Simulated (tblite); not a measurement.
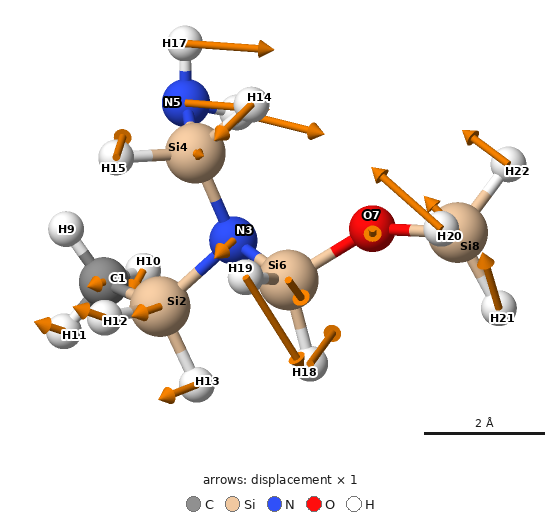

A relaxation of CH$_{14}$N$_{2}$OSi$_{4}$. The starting structure is drawn; orange arrows show the displacements, at their true length. The two geometries are superimposed by the best rigid fit.

The picture is a ball-and-stick view, seen at a tilt.

Theory: GFN2-xTB geometry optimisation, gas phase (tblite 0.8.0). 

> Describe the change and its energy.

After 298 geometry steps the energy has fallen by 100.5 kJ/mol. An H atom moves most after the best rigid fit: 2.13 Å. By element the largest moves are H 2.13 Å, N 1.51 Å, Si 0.93 Å, O 0.45 Å, C 0.38 Å. Some distances before and after: N–Si 1.672 → 1.748 Å, C–Si 1.832 → 1.894 Å, N–Si 1.679 → 1.726 Å, O–Si 1.657 → 1.613 Å. Bond angles that change, for instance: Si–O–Si 138.2° → 152.2°, N–Si–H 104.3° → 116.6°, Si–N–Si 109.8° → 121.1°. Among other motions, groups turn about O–Si by about 95°.

Time and hardware: the GFN2-xTB geometry optimisation behind this (22 atoms in its input) took 3.2 s of wall time on one thread of Intel Xeon 6975P-C, with a peak memory of 0.19 GiB. The host was shared, so the time is rough.
